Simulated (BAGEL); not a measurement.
# CH2NP (SMILES NC#P) at HF/STO-3G (density fitting with qzvpp-jkfit)

Aim: the vertical singlet–triplet gap of CH2NP at HF/STO-3G (density fitting with qzvpp-jkfit), from 2 runs. 

The calculation is run with BAGEL 1.2.2.

6 further runs of the same task are left out: 2 that didn't finish, 4 set aside as unsound or not needed. Runs told in other sessions of the task aren't counted.

### Step 1. The system as given

CH2NP has 5 atoms, charge 0, and is taken as a singlet. As SMILES, `NC#P`. The shape is that of a GFN2-xTB optimisation.

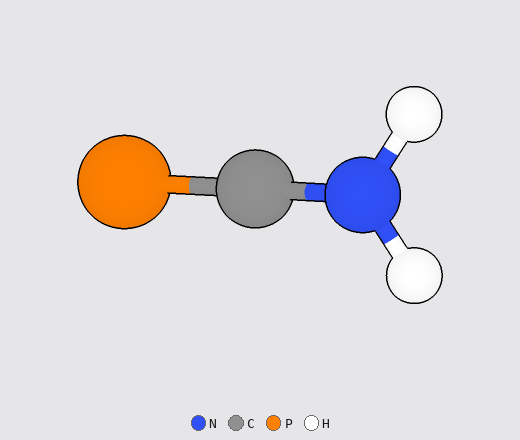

The structure, seen from a chosen angle (nitrogen blue, carbon grey, phosphorus orange, hydrogen white).

### Step 2. The energy at HF/STO-3G (density fitting with qzvpp-jkfit)

calc.json

```json
{ "bagel": [

{
  "title": "molecule",
  "basis": "sto-3g",
  "df_basis": "qzvpp-jkfit",
  "angstrom": true,
  "geometry": [
    { "atom": "N", "xyz": [      -0.249690,       0.478770,      -0.377010 ] },
    { "atom": "C", "xyz": [       0.394120,      -0.479830,       0.270960 ] },
    { "atom": "P", "xyz": [       1.223400,      -1.594860,       0.975620 ] },
    { "atom": "H", "xyz": [      -1.046290,       0.213630,      -0.939020 ] },
    { "atom": "H", "xyz": [      -0.321530,       1.382290,       0.069440 ] }
  ]
},

{
  "title": "hf"
},

{
  "title": "print",
  "file": "orbitals.molden",
  "orbitals": true
}

]}
```

Started as:

```bash
$ BAGEL_NUM_THREADS=1 BAGEL calc.json > calc.out
```

The program printed:

```text
* using 1 threads per process

  ===============================================================
  ===============================================================

  *** Geometry ***

  { "atom" : "N", "xyz" : [     -0.471846,      0.904744,     -0.712446 ] },
  { "atom" : "C", "xyz" : [      0.744779,     -0.906747,      0.512040 ] },
  { "atom" : "P", "xyz" : [      2.311891,     -3.013849,      1.843655 ] },
  { "atom" : "H", "xyz" : [     -1.977202,      0.403702,     -1.774491 ] },
  { "atom" : "H", "xyz" : [     -0.607604,      2.612150,      0.131223 ] },

  Number of auxiliary basis functions:      316

  Since a DF basis is specified, we compute 2- and 3-index integrals:
    o Being stored without compression. Storage requirement is 0.001 GB

  Number of basis functions:       21
  Number of electrons      :       30

    * METHOD: MOLECULE                             0.06

  *** RHF ***

  === Nuclear Repulsion ===
    82.0174795545

      * DIIS with orbital gradients will be used.

  === RHF iteration (sto-3g) ===
      0       -429.07149790          0.01613992           0.00
      1       -429.07957156          0.01720312           0.00
      2       -429.11453930          0.00193420           0.00
      3       -429.11584740          0.00080907           0.00
      4       -429.11625982          0.00042660           0.00
      5       -429.11644137          0.00014186           0.00
      6       -429.11645722          0.00004342           0.00
      7       -429.11645846          0.00001007           0.00
      8       -429.11645850          0.00000515           0.00
      9       -429.11645850          0.00000168           0.00
     10       -429.11645850          0.00000059           0.00
     11       -429.11645850          0.00000032           0.00
     12       -429.11645850          0.00000014           0.00
     13       -429.11645850          0.00000006           0.00
     14       -429.11645850          0.00000003           0.00
     15       -429.11645850          0.00000001           0.00
     16       -429.11645850          0.00000000           0.00
    * SCF iteration converged.

    * Permanent dipole moment:
           (    0.595762,    -0.439972,     0.081033) a.u.

    * METHOD: HF                                   0.11

    * METHOD: PRINT                                0.00

  ===============================================================
```

Wall time 0.3 s (1 thread of Arm Neoverse V1, shared host).

### Step 3. The triplet at the same level

input.json

```json
{ "bagel" : [

{
  "title" : "molecule",
  "basis" : "sto-3g",
  "df_basis" : "qzvpp-jkfit",
  "angstrom" : true,
  "geometry" : [
    { "atom" : "N", "xyz" : [   -0.249690,    0.478770,   -0.377010 ] },
    { "atom" : "C", "xyz" : [    0.394120,   -0.479830,    0.270960 ] },
    { "atom" : "P", "xyz" : [    1.223400,   -1.594860,    0.975620 ] },
    { "atom" : "H", "xyz" : [   -1.046290,    0.213630,   -0.939020 ] },
    { "atom" : "H", "xyz" : [   -0.321530,    1.382290,    0.069440 ] }
  ]
},
{
  "title" : "uhf",
  "nopen" : 2
},
{
  "title" : "print",
  "file" : "orbitals.molden",
  "orbitals" : true
}

]}
```

Started as:

```bash
$ BAGEL_NUM_THREADS=1 BAGEL input.json > input.out
```

The program printed:

```text
* using 1 threads per process

  ===============================================================
  ===============================================================

  *** Geometry ***

  { "atom" : "N", "xyz" : [     -0.471846,      0.904744,     -0.712446 ] },
  { "atom" : "C", "xyz" : [      0.744779,     -0.906747,      0.512040 ] },
  { "atom" : "P", "xyz" : [      2.311891,     -3.013849,      1.843655 ] },
  { "atom" : "H", "xyz" : [     -1.977202,      0.403702,     -1.774491 ] },
  { "atom" : "H", "xyz" : [     -0.607604,      2.612150,      0.131223 ] },

  Number of auxiliary basis functions:      316

  Since a DF basis is specified, we compute 2- and 3-index integrals:
    o Being stored without compression. Storage requirement is 0.001 GB

  Number of basis functions:       21
  Number of electrons      :       30

    * METHOD: MOLECULE                             0.06

  *** Open-shell HF ***

  === Nuclear Repulsion ===
    82.0174795545

      * DIIS with orbital gradients will be used.

  === UHF iteration (sto-3g) ===
      0       -428.96923912          0.02206005           0.01
      1       -429.00138702          0.00940513           0.01
      2       -429.00698668          0.00368546           0.01
      3       -429.00856945          0.00227603           0.01
      4       -429.01002686          0.00119608           0.01
      5       -429.01082644          0.00067905           0.01
      6       -429.01117052          0.00032725           0.01
      7       -429.01122561          0.00015430           0.01
      8       -429.01124341          0.00009082           0.01
      9       -429.01125430          0.00002538           0.01
     10       -429.01125503          0.00000809           0.01
     11       -429.01125510          0.00000482           0.01
     12       -429.01125512          0.00000331           0.01
     13       -429.01125513          0.00000331           0.01
     14       -429.01125513          0.00000336           0.01
     15       -429.01125512          0.00000314           0.01
     16       -429.01125511          0.00000252           0.01
     17       -429.01125510          0.00000157           0.01
     18       -429.01125510          0.00000094           0.01
     19       -429.01125510          0.00000062           0.01
     20       -429.01125510          0.00000022           0.01
     21       -429.01125510          0.00000017           0.01
     22       -429.01125510          0.00000012           0.01
     23       -429.01125510          0.00000009           0.01
     24       -429.01125510          0.00000009           0.01
     25       -429.01125510          0.00000009           0.01
     26       -429.01125510          0.00000008           0.01
     27       -429.01125510          0.00000007           0.01
     28       -429.01125510          0.00000005           0.01
     29       -429.01125510          0.00000003           0.01
     30       -429.01125510          0.00000002           0.01
     31       -429.01125510          0.00000002           0.01
     32       -429.01125510          0.00000001           0.01
     33       -429.01125510          0.00000001           0.01
    * SCF iteration converged.

    * S^2 (UHF) is 2.0053

    * Permanent dipole moment:
           (    0.639085,    -0.538236,     0.162375) a.u.

    * METHOD: UHF                                  0.29

    * METHOD: PRINT                                0.00

  ===============================================================
```

Wall time 0.48 s (1 thread of Arm Neoverse V1, shared host).

### Step 4. Summary of results

At HF/STO-3G (density fitting with qzvpp-jkfit):

| quantity | value |
| --- | --- |
| singlet: total energy | -429.11646 Eh |
| singlet: dipole moment | 1.89 D |
| singlet: HOMO energy | -5.11 eV |
| singlet: LUMO energy | 8.06 eV |
| singlet: HOMO–LUMO gap | 13.17 eV |
| triplet: total energy | -429.01126 Eh |
| triplet: dipole moment | 2.16 D |
| triplet: ⟨S²⟩ | 2.005 |
| vertical energy of the triplet above the singlet | 2.863 eV |

What this shows: At this shape the triplet lies 2.86 eV (66 kcal/mol) above the singlet. In a minimal basis such a difference can be off by several eV, whatever the method.
